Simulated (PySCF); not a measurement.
Input file:

```
{"job": {"kind": "uv", "xc": "B3LYP", "basis": "def2-SVPD", "nstates": 8, "ntriplets": 3}, "charge": 0, "multiplicity": 1}
C     -2.129548     0.852925     0.391718
Si    -1.684877    -0.882921     1.044773
B     -0.350807    -1.736676    -0.146774
O      0.286732    -0.992941    -1.013742
B      0.960005    -0.004112    -1.563216
O      1.919442     0.637726    -0.873046
Si     2.628207     0.797163     0.571043
H     -2.747132     0.788943    -0.500737
H     -2.673213     1.442509     1.123176
H     -1.229938     1.402790     0.122889
H     -1.186340    -0.693838     2.424974
H     -2.957833    -1.608736     1.228055
H     -0.067840    -2.888353    -0.119916
H      0.739504     0.323542    -2.674064
H      4.043788     0.543922     0.308398
H      2.340465     2.175508     0.965632
H      2.102388    -0.145422     1.566506
```

Run with:

```sh
OMP_NUM_THREADS=1 python probes_run.py task.json out
```

Geometry: GFN2-xTB.

All numbers below come from B3LYP/def2-SVPD, SCF density, gas phase in PySCF 2.14.0.

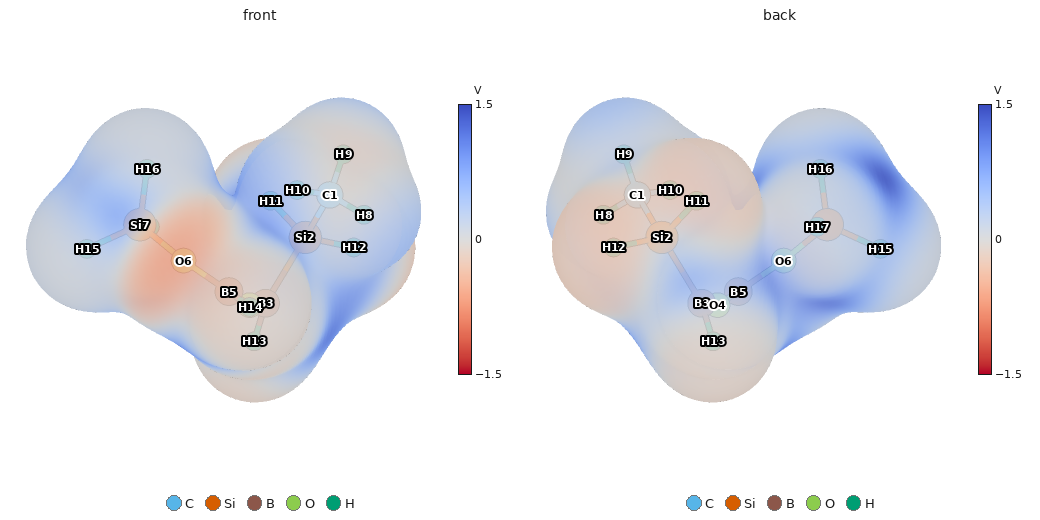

CH10B2O2Si2 (SMILES C[SiH2]BOBO[SiH3]). The molecular electrostatic potential painted on the density surface at 0.001 e/bohr³, seen from the front and from behind; the colour scale runs from red (negative) to blue (positive).

### Where is the surface potential most negative and most positive?

The most negative region (about −0.6 V, or −14 kcal/mol for a unit charge) lies over O6, the most positive (about +1.2 V, or +28 kcal/mol for a unit charge) over Si7.

Timing: the TDDFT B3LYP/def2-SVPD run behind this (17 atoms in its input) took 1.7 min on one thread of Arm Neoverse N1, with a peak memory of 0.88 GiB. The host was shared with other jobs, which can slow a run.
